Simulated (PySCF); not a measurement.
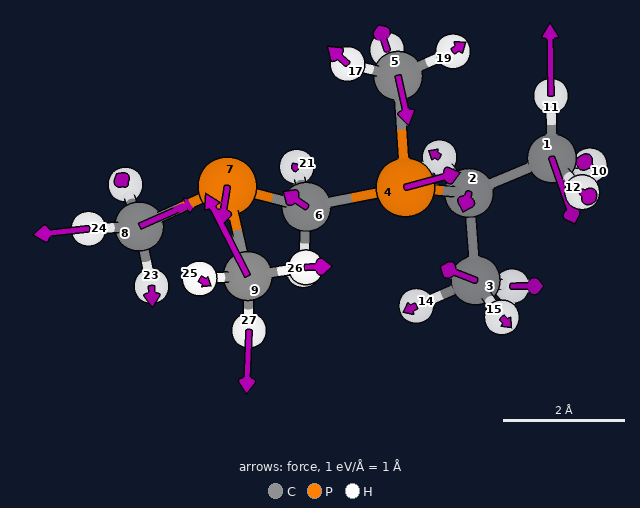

Starting geometry of C7H18P2 with the computed forces as purple arrows. A ball-and-stick model, seen from a free direction.

The start comes from GFN2-xTB. Its atoms were then displaced at random by about 0.01 Å.

These are results of PySCF 2.14.0, density-fitted response routines, PBE0-D3(BJ)/def2-SVP geometry optimisation, gas phase, not measurements. 

**What follows when this structure is relaxed?**

It isn't relaxed: the largest force vector, on a C atom, is 1.67 eV/Å. The final displacements have little in common with the starting forces (cosine between the two patterns 0.16). The energy falls by 4.47 kcal/mol in 6 geometry steps. The largest move after the best rigid fit is that of an H atom, 0.19 Å. Largest moves by element: H 0.19 Å, C 0.13 Å, P 0.10 Å. Some distances before and after: C–H 1.065 → 1.100 Å, C–P 1.905 → 1.873 Å, C–P 1.833 → 1.861 Å, C–P 1.865 → 1.846 Å. Among the angles between lasting bonds that change: P–C–P 108.1° → 111.5°, P–C–H 105.9° → 108.3°, C–P–C 98.2° → 100.5°. Cost: 4.1 min on 1 thread of Arm Neoverse V1 (shared host).
